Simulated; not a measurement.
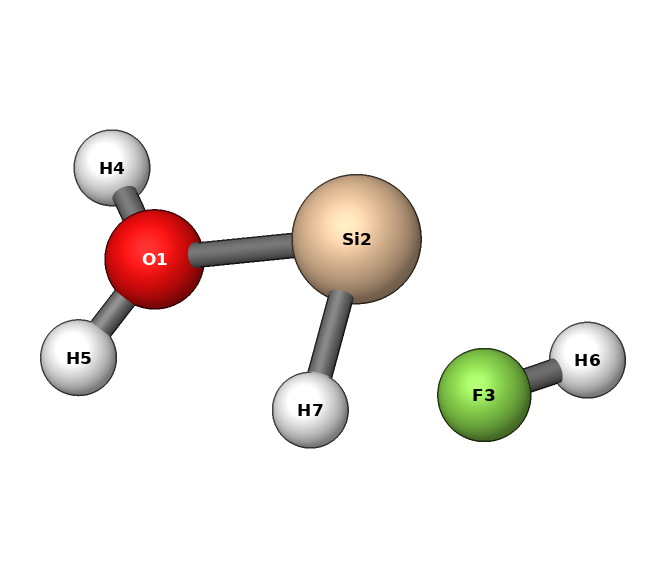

The questions are on Mulliken charges. State: charge +1, singlet. The computed structure is the end point of a PBE0-D4/def2-TZVP optimisation. No frequency run is at hand to confirm it as a minimum. Method: RKS PBE0-D4/def2-TZVP.

Give the Mulliken charges atom by atom.

```json
{"atom": "O1", "value (e)": "−0.46"}
{"atom": "Si2", "value (e)": "0.42"}
{"atom": "F3", "value (e)": "−0.30"}
{"atom": "H4", "value (e)": "0.42"}
{"atom": "H5", "value (e)": "0.42"}
{"atom": "H6", "value (e)": "0.47"}
{"atom": "H7", "value (e)": "0.04"}
```

Mulliken values depend strongly on the basis set and can even reverse the polarity of a bond.

Run time: the PBE0-D4/def2-TZVP run behind this (7 atoms in its input) took 16 s of wall time on 2 threads of Arm Neoverse V1. The host was shared, and the program was a development build.
